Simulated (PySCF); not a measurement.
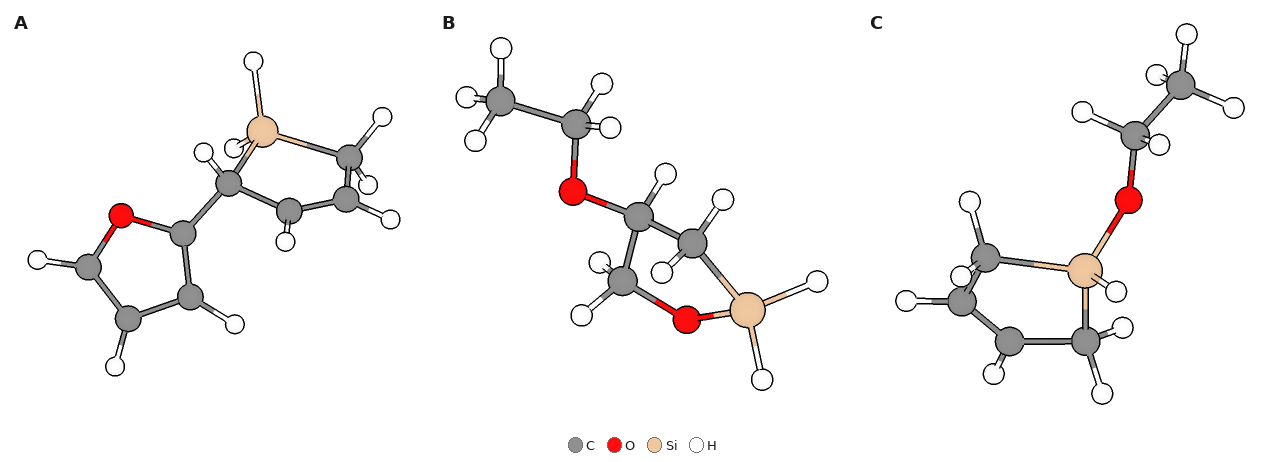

Source: calculation with PySCF.

```xyz
20
charge 0, multiplicity 1
C    -2.3892   -0.1420   -0.6656
C    -1.3525    0.7068   -0.6346
C    -0.4051    0.6890    0.5403
C     0.9816    0.3327    0.1481
C     1.5107   -0.3307   -0.9243
C     2.9205   -0.4158   -0.6862
C     3.1359    0.1987    0.5087
O     1.9676    0.6555    1.0168
Si   -1.2393   -0.6033    1.6959
C    -2.6078   -1.1005    0.4750
H    -3.0792   -0.1457   -1.5172
H    -1.1590    1.4028   -1.4583
H    -0.3779    1.6754    1.0369
H     0.9523   -0.7120   -1.7759
H     3.6734   -0.8735   -1.3241
H     4.0250    0.3912    1.1030
H    -1.7836    0.0224    2.9399
H    -0.3165   -1.7132    2.0746
H    -3.6178   -0.9948    0.9058
H    -2.5285   -2.1488    0.1384
```

Question: Which panel shows the molecule in this file?

Answer: A. The file holds C8H10OSi, `C1=C[C@H](c2ccco2)[SiH2]C1`.

Cost: 3 timed runs behind this (inputs of 20 atoms) needed 48 s to 3.4 min of wall time each, on one thread of Arm Neoverse V1. The hosts were shared with other jobs.
